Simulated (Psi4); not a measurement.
**Single-point calculation of C2H3ClNSi (part 1 of 2)**

System: C2H3ClNSi, multiplicity 2, SMILES C[Si](Cl)C#N.
Method: M06-2X/def2-SVP, UKS (Psi4 1.11).

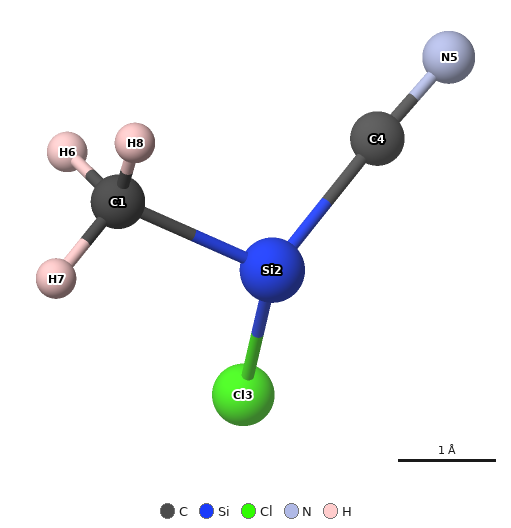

**Figure 1.** The input geometry (ball-and-stick view, seen at a tilt; atoms are numbered from 1 in the order of the input).

**Input file (job.inp)**
```
memory 1.6 GB

molecule geom {
  0 2
  C     -1.62369993    -0.91250717     1.41903125
  Si     0.85127438     1.34193610     0.36607586
  Cl     4.41227429    -0.05835096     0.90918314
  C      0.48636826     1.98652168    -3.03505322
  N      0.17645318     2.57063602    -5.11356299
  H     -1.41526314    -2.70151089     0.40651599
  H     -1.46326218    -1.26588596     3.44368382
  H     -3.21196749    -0.24944385     1.07978951
  units bohr
  symmetry c1
}

set {
  basis     def2-SVP
  reference uks
}

set reference uhf
set stability_analysis follow
set max_attempts 5
energy("scf")
set reference uks
set stability_analysis none
set guess read
set guess_mix false

result, w = energy("m06-2x", return_wfn=True)
print_variables()
```

Hardware: 1 thread of AMD EPYC (Zen 3), 176 GiB of memory available, shared host.

Launched with:
```bash
psi4 -n 1 job.inp job.out
```

**Log**
```
Psi4 1.11 release

   => Loading Basis Set <=

    Name: DEF2-SVP
    Role: ORBITAL
    Keyword: BASIS

         ---------------------------------------------------------
                                   SCF
                              UHF Reference
                        1 Threads,   1525 MiB Core
         ---------------------------------------------------------

  ==> Geometry <==

    Molecular point group: c1
    Full point group: C1

    Geometry (in Bohr), charge = 0, multiplicity = 2:

       Center              X                  Y                   Z               Mass
    ------------   -----------------  -----------------  -----------------  -----------------
         C           -3.170197626229    -1.683269215907     1.842168155337    12.000000000000
         SI          -0.695223316229     0.571174054093     0.789212765337    27.976926534650
         CL           2.865776593771    -0.829113005907     1.332320045337    34.968852682000
         C           -1.060129436229     1.215759634093    -2.611916314663    12.000000000000
         N           -1.370044516229     1.799873974093    -4.690426084663    14.003074004430
         H           -2.961760836229    -3.472272935907     0.829652895337     1.007825032230
         H           -3.009759876229    -2.036648005907     3.866820725337     1.007825032230
         H           -4.758465186229    -1.020205895907     1.502926415337     1.007825032230

  Running in c1 symmetry.

  Rotational constants: A =      0.13892  B =      0.07698  C =      0.05280 [cm^-1]
  Rotational constants: A =   4164.57249  B =   2307.86457  C =   1582.99783 [MHz]
  Nuclear repulsion =  239.336127494267430

  Charge       = 0
  Multiplicity = 2
  Electrons    = 53
  Nalpha       = 27
  Nbeta        = 26

  ==> Algorithm <==

  SCF Algorithm Type is DF.
  DIIS enabled.
  MOM disabled.
  Fractional occupation disabled.
  Guess Type is SAD.
  Energy threshold   = 1.00e-06
  Density threshold  = 1.00e-06
  Integral threshold = 1.00e-12

  ==> Primary Basis <==

  Basis Set: DEF2-SVP
    Blend: DEF2-SVP
    Number of shells: 43
    Number of basis functions: 93
    Number of Cartesian functions: 98
    Spherical Harmonics?: true
    Max angular momentum: 2

   => Loading Basis Set <=

    Name: (DEF2-SVP AUX)
    Role: JKFIT
    Keyword: DF_BASIS_SCF

  ==> Integral Setup <==

  DFHelper Memory: AOs need 0.037 GiB; user supplied 1.118 GiB.
  SCF_SUBTYPE=INCORE selected. In-core MEM_DF algorithm will be used.
  Using in-core AOs.

  ==> MemDFJK: Density-Fitted J/K Matrices <==

    J tasked:                   Yes
    K tasked:                   Yes
    wK tasked:                   No
    Memory [MiB]:              1144
    Algorithm:                 Core
    Schwarz Cutoff:           1E-12
    Mask sparsity (%):       3.7461
    Fitting Condition:        1E-10

   => Auxiliary Basis Set <=

  Basis Set: (DEF2-SVP AUX)
    Blend: DEF2-UNIVERSAL-JKFIT
    Number of shells: 169
    Number of basis functions: 537
    Number of Cartesian functions: 641
    Spherical Harmonics?: true
    Max angular momentum: 4

  Minimum eigenvalue in the overlap matrix is 4.0243755071E-03.
  Reciprocal condition number of the overlap matrix is 7.4493245307E-04.
    Using symmetric orthogonalization.

  ==> Pre-Iterations <==

  SCF Guess: Superposition of Atomic Densities via on-the-fly atomic UHF (no occupation information).

   -------------------------
    Irrep   Nso     Nmo
   -------------------------
     A         93      93
   -------------------------
    Total      93      93
   -------------------------

  ==> Iterations <==

                           Total Energy        Delta E     RMS |[F,P]|

   @DF-UHF iter SAD:  -879.06643003702152   -8.79066e+02   0.00000e+00
   @DF-UHF iter   1:  -879.86434623814046   -7.97916e-01   5.05495e-03 ADIIS/DIIS
   @DF-UHF iter   2:  -879.96556861169688   -1.01222e-01   3.67226e-03 ADIIS/DIIS
   @DF-UHF iter   3:  -880.02050171210271   -5.49331e-02   8.66176e-04 ADIIS/DIIS
   @DF-UHF iter   4:  -880.02631043783879   -5.80873e-03   3.49822e-04 ADIIS/DIIS
   @DF-UHF iter   5:  -880.02778179348377   -1.47136e-03   9.59366e-05 DIIS
   @DF-UHF iter   6:  -880.02798467536149   -2.02882e-04   4.76918e-05 DIIS
   @DF-UHF iter   7:  -880.02803477696830   -5.01016e-05   3.27229e-05 DIIS
   @DF-UHF iter   8:  -880.02806842910184   -3.36521e-05   2.70988e-05 DIIS
   @DF-UHF iter   9:  -880.02810070814439   -3.22790e-05   2.45104e-05 DIIS
   @DF-UHF iter  10:  -880.02814898440931   -4.82763e-05   2.13299e-05 DIIS
   @DF-UHF iter  11:  -880.02822161096344   -7.26266e-05   1.53684e-05 DIIS
   @DF-UHF iter  12:  -880.02826115264759   -3.95417e-05   1.03185e-05 DIIS
   @DF-UHF iter  13:  -880.02827171021352   -1.05576e-05   7.34763e-06 DIIS
   @DF-UHF iter  14:  -880.02827737398593   -5.66377e-06   4.85360e-06 DIIS
   @DF-UHF iter  15:  -880.02827943338139   -2.05940e-06   2.78437e-06 DIIS
   @DF-UHF iter  16:  -880.02827998078988   -5.47408e-07   1.23806e-06 DIIS
   @DF-UHF iter  17:  -880.02828006127061   -8.04807e-08   6.08783e-07 DIIS
  Energy and wave function converged.

    Wavefunction stable under totally symmetric rotations.
    Lowest totally symmetric eigenvalue: 0.030204
    Lowest UHF->UHF stability eigenvalues:
       A 0.030204

    Stability analysis over.

  ==> Post-Iterations <==

   @Spin Contamination Metric:   4.241015339E-02
   @S^2 Expected:                7.500000000E-01
   @S^2 Observed:                7.924101534E-01
   @S   Expected:                5.000000000E-01
   @S   Observed:                5.000000000E-01

    Orbital Energies [Eh]
    ---------------------

    Alpha Occupied:

       1A   -104.806697     2A    -68.841057     3A    -15.600763
       4A    -11.264560     5A    -11.238219     6A    -10.571200
       7A     -8.046329     8A     -8.043523     9A     -8.042761
      10A     -6.210279    11A     -4.325323    12A     -4.317830
      13A     -4.316325    14A     -1.227136    15A     -1.120202
      16A     -1.003465    17A     -0.787662    18A     -0.643364
      19A     -0.616639    20A     -0.596696    21A     -0.562075
      22A     -0.544987    23A     -0.521405    24A     -0.498748
      25A     -0.488170    26A     -0.475800    27A     -0.360588

    Alpha Virtual:

      28A      0.101280    29A      0.117208    30A      0.183922
      31A      0.209431    32A      0.218927    33A      0.241590
      34A      0.244206    35A      0.267669    36A      0.309563
      37A      0.396030    38A      0.506334    39A      0.531642
      40A      0.546894    41A      0.570545    42A      0.654681
      43A      0.668729    44A      0.703806    45A      0.738044
      46A      0.743180    47A      0.760382    48A      0.791276
      49A      0.811577    50A      0.840670    51A      0.860061
      52A      0.875235    53A      0.896429    54A      0.934816
      55A      0.966285    56A      0.985988    57A      1.029882
      58A      1.062009    59A      1.073030    60A      1.114411
      61A      1.116214    62A      1.134987    63A      1.153786
      64A      1.213113    65A      1.235651    66A      1.248320
      67A      1.270527    68A      1.453435    69A      1.492694
      70A      1.532033    71A      1.631504    72A      1.810561
      73A      1.899879    74A      1.901950    75A      1.985891
      76A      2.000995    77A      2.021234    78A      2.088370
      79A      2.118647    80A      2.271350    81A      2.380943
      82A      2.562814    83A      2.576849    84A      2.585869
      85A      2.795782    86A      2.848717    87A      2.987575
      88A      3.093515    89A      3.226487    90A      3.231113
      91A      3.249438    92A      3.676168    93A      3.716107

    Beta Occupied:

       1A   -104.805732     2A    -68.834569     3A    -15.590017
       4A    -11.270695     5A    -11.236595     6A    -10.570155
       7A     -8.044610     8A     -8.042288     9A     -8.040937
      10A     -6.200197    11A     -4.313449    12A     -4.311967
      13A     -4.303485    14A     -1.208907    15A     -1.111761
      16A     -0.996548    17A     -0.768889    18A     -0.639022
      19A     -0.596011    20A     -0.590441    21A     -0.550013
      22A     -0.535950    23A     -0.496856    24A     -0.478833
      25A     -0.474835    26A     -0.470245

    Beta Virtual:

      27A      0.023862    28A      0.123408    29A      0.147374
      30A      0.200494    31A      0.228529    32A      0.232161
      33A      0.243777    34A      0.255604    35A      0.286082
      36A      0.325453    37A      0.409356    38A      0.517085
      39A      0.554105    40A      0.577434    41A      0.582655
      42A      0.673802    43A      0.689974    44A      0.718037
      45A      0.749288    46A      0.761796    47A      0.765781
      48A      0.792900    49A      0.823992    50A      0.844064
      51A      0.862533    52A      0.883261    53A      0.901804
      54A      0.939973    55A      0.969959    56A      0.992757
      57A      1.038442    58A      1.063684    59A      1.085494
      60A      1.124677    61A      1.137009    62A      1.146369
      63A      1.161641    64A      1.222125    65A      1.240242
      66A      1.255552    67A      1.274030    68A      1.461036
      69A      1.496594    70A      1.536687    71A      1.635447
      72A      1.811519    73A      1.884307    74A      1.886762
      75A      1.988183    76A      2.003218    77A      2.022884
      78A      2.089845    79A      2.122042    80A      2.274782
      81A      2.383199    82A      2.570948    83A      2.602760
      84A      2.606709    85A      2.797757    86A      2.850402
      87A      2.990925    88A      3.095248    89A      3.234908
      90A      3.239485    91A      3.251033    92A      3.676965
      93A      3.722248

    Final Occupation by Irrep:
              A
    DOCC [    26 ]
    SOCC [     1 ]
    NA   [    27 ]
    NB   [    26 ]

  @DF-UHF Final Energy:  -880.02828006127061

   => Energetics <=

    Nuclear Repulsion Energy =            239.3361274942674299
    One-Electron Energy =               -1689.1740986681215873
    Two-Electron Energy =                 569.8096911125835504
    Total Energy =                       -880.0282800612706069

  UHF NO Occupations:
  HONO-2 :   25  A 1.9950746
  HONO-1 :   26  A 1.9851704
  HONO-0 :   27  A 1.0000000
  LUNO+0 :   28  A 0.0148296
  LUNO+1 :   29  A 0.0049254
  LUNO+2 :   30  A 0.0008413
  LUNO+3 :   31  A 0.0003206

Computation Completed

Properties will be evaluated at   0.000000,   0.000000,   0.000000 [a0]

Properties computed using the SCF density matrix

 Multipole Moments:

 ------------------------------------------------------------------------------------
     Multipole            Electronic (a.u.)      Nuclear  (a.u.)        Total (a.u.)
 ------------------------------------------------------------------------------------

 L = 1.  Multiply by 2.5417464519 to convert [e a0] to [Debye]
 Dipole X            :          6.1567725           -6.7171842           -0.5604118
 Dipole Y            :          2.4652371           -2.8335509           -0.3683138
 Dipole Z            :         -1.1226144            2.4463480            1.3237335
 Magnitude           :                                                    1.4839093

 ------------------------------------------------------------------------------------

	total time  =         10 seconds =       0.17 minutes

   => Loading Basis Set <=

    Name: DEF2-SVP
    Role: ORBITAL
    Keyword: BASIS

         ---------------------------------------------------------
                                   SCF
                              UKS Reference
                        1 Threads,   1525 MiB Core
         ---------------------------------------------------------

  ==> Geometry <==

    Molecular point group: c1
    Full point group: C1

    Geometry (in Bohr), charge = 0, multiplicity = 2:
```

Timing: the Psi4 run behind this (8 atoms in its input) took 47 s of wall time on one thread of AMD EPYC 7R43 (Zen 3). The machine was shared with other jobs.
